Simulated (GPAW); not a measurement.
# N K ELNES/XANES of wurtzite (AlN)₁₋ₓ(InN)ₓ at x = 0.125 from DFT

Aim: the N K edge in wurtzite (AlN)₁₋ₓ(InN)ₓ at x = 0.125, one member of a composition series.

Main program and level: GPAW 26.7.0; X-ray absorption from dipole matrix elements to empty bands, plane-wave PAW LDA.

## (1) Starting point

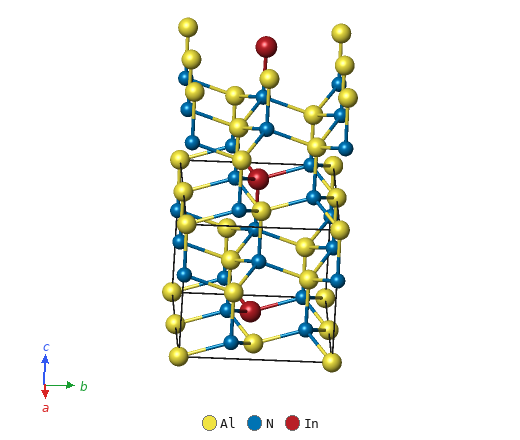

The starting structure, seen slightly off an axis (aluminium yellow, nitrogen blue, indium red). 1×1×2 cells are drawn. Some periodic images of atoms are drawn too.

The cell holds 16 atoms: 7 Al, 8 N and 1 In. Cell: a = 6.332 Å, b = 5.484 Å, c = 5.072 Å, α = 90.0°, β = 90.0°, γ = 90.0°. 16-atom wurtzite cell, 1 of 8 Al sites taken by In at random, lattice constants typed for the ends and interpolated (Vegard).

Structure file:

```cif
data_structure
_symmetry_space_group_name_H-M 'P 1'
_symmetry_Int_Tables_number 1
_cell_length_a 6.3323
_cell_length_b 5.4839
_cell_length_c 5.0721
_cell_angle_alpha 90.000
_cell_angle_beta 90.000
_cell_angle_gamma 90.000
_cell_volume 176.13
loop_
_atom_site_label
_atom_site_type_symbol
_atom_site_fract_x
_atom_site_fract_y
_atom_site_fract_z
_atom_site_occupancy
Al1 Al 0.99381 0.99930 0.99852 1
N2 N 0.99987 0.33464 0.12224 1
Al3 Al 0.99998 0.33206 0.50031 1
N4 N 0.00269 0.00388 0.61929 1
In5 In 0.25054 0.49935 0.99866 1
N6 N 0.25175 0.83537 0.12189 1
Al7 Al 0.25030 0.83230 0.49981 1
N8 N 0.24829 0.49860 0.61896 1
Al9 Al 0.50006 0.99928 0.00285 1
N10 N 0.49940 0.33178 0.12143 1
Al11 Al 0.49803 0.33424 0.50177 1
N12 N 0.50125 0.99678 0.62535 1
Al13 Al 0.74814 0.49751 0.99954 1
N14 N 0.75458 0.83243 0.12045 1
Al15 Al 0.74754 0.83242 0.49764 1
N16 N 0.74935 0.50001 0.61950 1
```

## (2) Relaxation

The cell was built by hand, so its atoms are relaxed first: near-edge features follow bond lengths closely.

relax.py

```python
import numpy as np
from ase import Atoms
from ase.parallel import parprint, paropen
from gpaw import GPAW, PW, FermiDirac, Mixer, MixerDif, setup_paths
from ase.optimize import BFGS

atoms = Atoms('AlNAlNInNAlNAlNAlNAlNAlN',
    cell=[[6.33225, 0, 0],
     [0, 5.483889, 0],
     [0, 0, 5.072125]],
    scaled_positions=[[0.993805, 0.999305, 0.998521],
     [0.99987, 0.334643, 0.122243],
     [0.999976, 0.332063, 0.500314],
     [0.002691, 0.003879, 0.619288],
     [0.250541, 0.49935, 0.998658],
     [0.251748, 0.835374, 0.121891],
     [0.250301, 0.832302, 0.499814],
     [0.248287, 0.498595, 0.618957],
     [0.500055, 0.999283, 0.002853],
     [0.499403, 0.33178, 0.121434],
     [0.498033, 0.33424, 0.501772],
     [0.501252, 0.996784, 0.62535],
     [0.748136, 0.497511, 0.999539],
     [0.754581, 0.832432, 0.120451],
     [0.747543, 0.832425, 0.497638],
     [0.749348, 0.500006, 0.619499]],
    pbc=True)
atoms.calc = GPAW(legacy_gpaw=True, mode=PW(500, force_complex_dtype=True), xc='LDA', setups={},
    kpts={'size': (3, 3, 3), 'gamma': True}, occupations=FermiDirac(0.08),
    charge=0, mixer=Mixer(0.1, 5, 50), maxiter=150,
    convergence={'density': 0.0001, 'eigenstates': 1e-6}, txt='relax.txt')
steps = []
opt = BFGS(atoms, logfile='-')
opt.attach(lambda: steps.append([atoms.get_potential_energy(), float(np.linalg.norm(atoms.get_forces(), axis=1).max())]))
done = opt.run(fmax=0.05, steps=30)
out = dict(done=bool(done), steps=steps, frac=atoms.get_scaled_positions().tolist())
import json
with paropen('out.json', 'w') as f:
    json.dump(out, f)
```

The run is started by

```sh
OMP_NUM_THREADS=1 mpirun -n 4 gpaw python relax.py
```

Numbers of over 12 decimals in the logs are rounded to 6 here.

Log:

```text
Input parameters:
  convergence: {density: 0.0001,
                eigenstates: 1e-06}
  kpts: {gamma: True,
         size: (3, 3, 3)}
  maxiter: 150
  mixer: {backend: pulay,
          beta: 0.1,
          method: separate,
          nmaxold: 5,
          weight: 50}
  mode: {ecut: 500.0,
         force_complex_dtype: True,
         name: pw}
  occupations: {fixmagmom: False,
                name: fermi-dirac,
[...]
Forces in eV/Ang:
[...]
14 Al    0.00169   -0.01659    0.02899
 15 N     0.00801   -0.03606   -0.00475
Step     Time          Energy          fmax
BFGS:    0 01:56:28     -120.683469        4.745643
BFGS:    1 01:56:45     -121.627451        2.562963
BFGS:    2 01:57:00     -122.140349        0.750268
BFGS:    3 01:57:15     -122.207481        0.368388
[...]
BFGS:    7 01:58:01     -122.238305        0.062588
BFGS:    8 01:58:10     -122.238924        0.044283
[key lines of the parts left out:]
Converged after 6 iterations.
Dipole moment: (10.335131, 6.327632, -6.265227) |e|*Ang
Free energy:   -122.238924
Fermi level: 7.62057
```

Wall time 2.2 min (4 MPI ranks of Intel Xeon Platinum 8259CL at 2.50GHz (Skylake/Cascade Lake), shared host); peak memory 0.3 GiB; 8.9 min of CPU time.

In 8 steps the energy fell by 1555 meV (energies extrapolated to zero smearing) and the largest force to 0.044 eV/Å. Atom 8 (N; the text counts from 1, the script from 0) is among those that moved most, by 0.20 Å.

## (3) Ground state of the crystal

A plain self-consistent run shows whether there is a gap, which decides the set-up of the core-hole run.

scf.py

```python
import numpy as np
from ase import Atoms
from ase.parallel import parprint, paropen
from gpaw import GPAW, PW, FermiDirac, Mixer, MixerDif, setup_paths
from gpaw.test import gen
setup_paths.insert(0, '.')
gen('N', name='nch1s', xcname='LDA', corehole=(1, 0, 0), write_xml=True)
from gpaw.mpi import world
world.barrier()

atoms = Atoms('AlNAlNInNAlNAlNAlNAlNAlN',
    cell=[[6.33225, 0, 0],
     [0, 5.483889, 0],
     [0, 0, 5.072125]],
    scaled_positions=[[0.9929815, 0.9995781, 0.0016424],
     [0.976357, 0.3190144, 0.1282318],
     [0.9931636, 0.3293339, 0.4994505],
     [0.9977376, 0.998799, 0.62435],
     [0.2496828, 0.5000644, 0.0036261],
     [0.2499778, 0.8689883, 0.1271361],
     [0.249886, 0.8423019, 0.5000439],
     [0.2495143, 0.4999332, 0.57862],
     [0.5068164, 0.999499, 0.0020397],
     [0.5228168, 0.3188432, 0.128738],
     [0.5057445, 0.329133, 0.4999143],
     [0.502138, 0.9984605, 0.6247632],
     [0.7494836, 0.4988069, 0.0008483],
     [0.7500541, 0.8257383, 0.1228532],
     [0.749877, 0.8308698, 0.5021817],
     [0.7494075, 0.5010186, 0.6249145]],
    pbc=True)
atoms.calc = calc = GPAW(legacy_gpaw=True, mode=PW(500, force_complex_dtype=True), xc='LDA', setups={1: 'nch1s'},
    kpts={'size': (4, 5, 5), 'gamma': True}, occupations=FermiDirac(0.05),
    charge=0, mixer=Mixer(0.1, 5, 50), maxiter=150,
    convergence={'density': 0.0001, 'eigenstates': 1e-6}, txt='scf.txt')
energy = atoms.get_potential_energy() + calc.get_reference_energy()
ef = calc.get_fermi_level()
out = dict(energy=energy, fermi=ef, forces=atoms.get_forces().tolist())
parprint(f'all-electron energy {energy:.4f} eV, Fermi level {ef:.4f} eV')
ev = np.array([[calc.get_eigenvalues(k, s) for k in range(len(calc.get_ibz_k_points()))] for s in range(calc.get_number_of_spins())])
out['homo'], out['lumo'], out['counts'] = ev[ev < ef].max(), ev[ev > ef].min(), sorted(set((ev < ef).sum((0, 2)).tolist()))
out['filled'] = (ev[:, 0] < ef).sum(1).tolist()
import json
with paropen('out.json', 'w') as f:
    json.dump(out, f)
```

The run is started by

```sh
OMP_NUM_THREADS=1 mpirun -n 4 gpaw python scf.py
```

Log:

```text
Input parameters:
  convergence: {density: 0.0001,
                eigenstates: 1e-06}
  kpts: {gamma: True,
         size: (4, 5, 5)}
  maxiter: 150
  mixer: {backend: pulay,
          beta: 0.1,
          method: separate,
          nmaxold: 5,
          weight: 50}
  mode: {ecut: 500.0,
         force_complex_dtype: True,
         name: pw}
  occupations: {fixmagmom: False,
                name: fermi-dirac,
                width: 0.05}
  setups: {1: nch1s}

Initialize ...

[... PAW data sets ...]

Reference energy: -217650.235122  # eV

Spin-paired calculation

[... convergence settings ...]
Symmetries present (total): 1
  [... symmetry matrices ...]

100 k-points: 4 x 5 x 5 Monkhorst-Pack grid + [1/8,0.000000,0.000000]
51 k-points in the irreducible part of the Brillouin zone
       k-points in crystal coordinates                weights
   0:     0.00000000    0.00000000    0.00000000          1/100
   1:     0.00000000    0.00000000    0.20000000          2/100
   2:     0.00000000    0.00000000    0.40000000          2/100
   3:     0.00000000    0.20000000   -0.40000000          2/100
   4:     0.00000000    0.20000000   -0.20000000          2/100
   5:     0.00000000    0.20000000    0.00000000          2/100
   6:     0.00000000    0.20000000    0.20000000          2/100
   7:     0.00000000    0.20000000    0.40000000          2/100
   8:     0.00000000    0.40000000   -0.40000000          2/100
   9:     0.00000000    0.40000000   -0.20000000          2/100
          ...
  50:     0.50000000    0.40000000    0.40000000          2/100

Wave functions: Plane wave expansion
  Cutoff energy: 500.000 eV
  Number of coefficients (min, max): 4439, 4489
  Pulay-stress correction: 0.000000 eV/Ang^3 (de/decut=0.000000)
  Using FFTW library
  Wavefunction extrapolation:
    Improved wavefunction reuse through dual PAW basis

Occupation numbers: Fermi-Dirac:
  width: 0.0500  # eV

Eigensolver
   Davidson(niter=2)

Densities:
  Coarse grid: 35*30*27 grid
  Fine grid: 70*60*54 grid
  Total Charge: 0.000000

Density mixing:
  Method: separate
  Backend: pulay
  Linear mixing parameter: 0.1
  old densities: 5
  Width of damping distribution: 1.1
  Damping of long wavelength oscillations: 50

[... Hamiltonian set-up ...]
Number of atoms: 16
Number of atomic orbitals: 69
Number of bands in calculation: 49
Number of valence electrons: 74
Bands to converge: occupied

... initialized

Initializing position-dependent things.

Density initialized from atomic densities
Creating initial wave functions:
  49 bands from LCAO basis set

Positions:
   0 Al     6.287807    5.481575    0.008330    ( 0.0000,  0.0000,  0.0000)
   1 N      6.182537    1.749440    0.650408    ( 0.0000,  0.0000,  0.0000)
   2 Al     6.288960    1.806031    2.533275    ( 0.0000,  0.0000,  0.0000)
   3 N      6.317924    5.477303    3.166781    ( 0.0000,  0.0000,  0.0000)
   4 In     1.581054    2.742298    0.018392    ( 0.0000,  0.0000,  0.0000)
   5 N      1.582922    4.765435    0.644850    ( 0.0000,  0.0000,  0.0000)
   6 Al     1.582341    4.619090    2.536285    ( 0.0000,  0.0000,  0.0000)
[...]
13 N      4.749530    4.528257    0.623127    ( 0.0000,  0.0000,  0.0000)
  14 Al     4.748409    4.556398    2.547128    ( 0.0000,  0.0000,  0.0000)
  15 N      4.745436    2.747530    3.169644    ( 0.0000,  0.0000,  0.0000)

Unit cell:
           periodic     x           y           z      points  spacing
  1. axis:    yes    6.332250    0.000000    0.000000    35     0.1809
  2. axis:    yes    0.000000    5.483889    0.000000    30     0.1828
  3. axis:    yes    0.000000    0.000000    5.072125    27     0.1879

  Lengths:   6.332250   5.483889   5.072125
  Angles:   90.000000  90.000000  90.000000

Effective grid spacing dv^(1/3) = 0.1838

iter:   1  -138.054185
iter:   2  -130.566321   -1.08  -0.62
iter:   3  -122.580519   -0.46  -0.73
iter:   4  -122.473740   -1.27  -1.13
iter:   5  -122.262041   -2.31  -1.46
iter:   6  -122.255369   -3.28  -2.26
iter:   7  -122.254841c  -4.06  -2.45
iter:   8  -122.255408c  -3.76  -2.61
iter:   9  -122.253795c  -4.21  -2.78
iter:  10  -122.253656c  -4.95  -3.11
iter:  11  -122.253608c  -6.22c -3.33
iter:  12  -122.253566c  -6.03c -3.43
iter:  13  -122.253567c  -6.18c -3.49
iter:  14  -122.253568c  -6.48c -3.59
iter:  15  -122.253570c  -7.31c -3.64
iter:  16  -122.253570c  -6.68c -3.75
iter:  17  -122.253569c  -7.83c -4.29c

Converged after 17 iterations.

Dipole moment: (10.334770, 6.328589, -6.267223) |e|*Ang

Energy contributions relative to reference atoms: (reference = -217650.235122)

Kinetic:       +115.130039
Potential:      -93.688755
External:        +0.000000
XC:            -143.130355
Entropy (-ST):   -0.000000
Local:           -0.564499
SIC:             +0.000000
--------------------------
Free energy:   -122.253569
Extrapolated:  -122.253569

Showing only first 2 kpts
 Kpt  Band  Eigenvalues  Occupancy
  0    35      5.92670    2.00000
  0    36      6.01228    2.00000
  0    37      9.16589    0.00000
  0    38     11.33324    0.00000

  1    35      5.77921    2.00000
  1    36      5.95376    2.00000
  1    37      9.75493    0.00000
  1    38     10.92621    0.00000

Fermi level: 7.20335

Gap: 3.154 eV
Transition (v -> c):
  (s=0, k=0, n=36, [0.00, 0.00, 0.00]) -> (s=0, k=0, n=37, [0.00, 0.00, 0.00])
No difference between direct/indirect transitions

Forces in eV/Ang:
  0 Al    0.01767    0.00844    0.02017
  1 N    -0.00175   -0.01529    0.02476
  2 Al    0.02554    0.00630   -0.00041
  3 N    -0.00325   -0.00848   -0.00723
  4 In   -0.00441    0.02778   -0.04057
  5 N    -0.01143    0.02046    0.00891
  6 Al   -0.00205   -0.00029   -0.00696
[...]
13 N    -0.02020   -0.00827    0.01884
 14 Al    0.00132   -0.01572    0.02923
 15 N     0.00786   -0.03789   -0.00833
Scalar-relativistic atomic LDA calculation for N (Nitrogen, Z=7)
Core hole in 1s state (1s occupation: 2.0)
300 radial gridpoints.
|------------------------------------------------|
|------------------------------------------------|
[... the atom generator's iteration count ...]

Energy contributions:
-------------------------
Kinetic:      +53.816217
XC:            -6.142385
Potential:   -101.727472
-------------------------
Total:        -54.053639

state      eigenvalue         ekin         rmax
-----------------------------------------------
1s^2.0 :   -14.019608    21.782698        0.149
2s^2.0 :    -0.676924     2.368146        1.016
2p^3.0 :    -0.265967     1.838177        0.965
-----------------------------------------------
(units: Bohr and Hartree)

Generating PAW setup
Kinetic energy of the core from tauc = 43.592016
Cutoffs:
rc(s)=1.140
rc(p)=1.000
rc(d)=1.090
rc(vbar)=1.120
rc(comp)=1.090
rc(nct)=1.140

Kinetic energy of the core states: 43.565395
Charge: 0.0
Core electrons: 2.0
Valence electrons: 5.0
Pseudo-core charge: 0.013034
Shape function alpha=8.417
Pseudo-electron charge 5.012684
state    eigenvalue         norm
--------------------------------
2s(2) :    -0.676924     1.071713
*s    :     0.323076
2p(3) :    -0.265967     0.952074
*p    :     0.734033
*d    :     0.000000
--------------------------------

Diagonalizing with gridspacing h=0.050

state   all-electron     PAW
-------------------------------
2s:      -0.676924    -0.677975
2p:      -0.265967    -0.268121
*d:                    0.048644
*f:                    0.076426
-------------------------------
all-electron energy -217772.4887 eV, Fermi level 7.2033 eV
```

Run time: 91 s. Hardware: 4 MPI ranks; peak memory 0.35 GiB.

The mesh shows a gap of 3.15 eV. The excited electron is kept all the same, so that all members of the series, with or without a gap, are treated alike.

## (4) Cell without a hole, the energy reference

The photon energy needs a difference of total energies, so the cell and mesh of the coming hole run are first run without a hole.

Edit scf.py of step 3 so:

```diff
@@ -32,3 +32,3 @@
 atoms.calc = calc = GPAW(legacy_gpaw=True, mode=PW(500, force_complex_dtype=True), xc='LDA', setups={1: 'nch1s'},
-    kpts={'size': (4, 5, 5), 'gamma': True}, occupations=FermiDirac(0.05),
+    kpts={'size': (3, 3, 3), 'gamma': True}, occupations=FermiDirac(0.02),
     charge=0, mixer=Mixer(0.1, 5, 50), maxiter=150,
```

Log:

```text
Input parameters:
  convergence: {density: 0.0001,
                eigenstates: 1e-06}
  kpts: {gamma: True,
         size: (3, 3, 3)}
  maxiter: 150
  mixer: {backend: pulay,
          beta: 0.1,
          method: separate,
          nmaxold: 5,
          weight: 50}
  mode: {ecut: 500.0,
         force_complex_dtype: True,
         name: pw}
  occupations: {fixmagmom: False,
                name: fermi-dirac,
[...]
2s(2) :    -0.676924     1.071713
*s    :     0.323076
2p(3) :    -0.265967     0.952074
*p    :     0.734033
*d    :     0.000000
--------------------------------

Diagonalizing with gridspacing h=0.050

state   all-electron     PAW
-------------------------------
2s:      -0.676924    -0.677975
2p:      -0.265967    -0.268121
*d:                    0.048644
*f:                    0.076426
-------------------------------
all-electron energy -217772.4740 eV, Fermi level 6.6568 eV
[key lines of the parts left out:]
Converged after 17 iterations.
Dipole moment: (10.334302, 6.327850, -6.265501) |e|*Ang
Free energy:   -122.238924
Fermi level: 6.65684
```

Elapsed: 37 s, on 4 MPI ranks; peak memory 0.28 GiB; 2.4 min of CPU time.

Reference energy: -217772.474 eV with the cores included.

(Continued in part 2 of 3.)

[Banner, clock and machine lines of the logs are left out without a mark of their own.]

[Logs are printed without paths, hosts, clocks, repeated set-up lines and the standing remarks that a program may print on its own settings, such as how far it seeks lower states.]

[Hosts, paths, dates, database ids (printed as entryN), source tags and the programs' standing remarks are cut or masked in the printed files.]

[Lists of maxima count a maximum above −3 eV only where it reaches 4 % of the highest in the window and stands out from its surroundings by 2 % of it (1.5 % where it reaches 55 %); shoulders and weaker maxima are passed over, and of the rest the first, up to two pre-edge ones and the few strongest are named.]
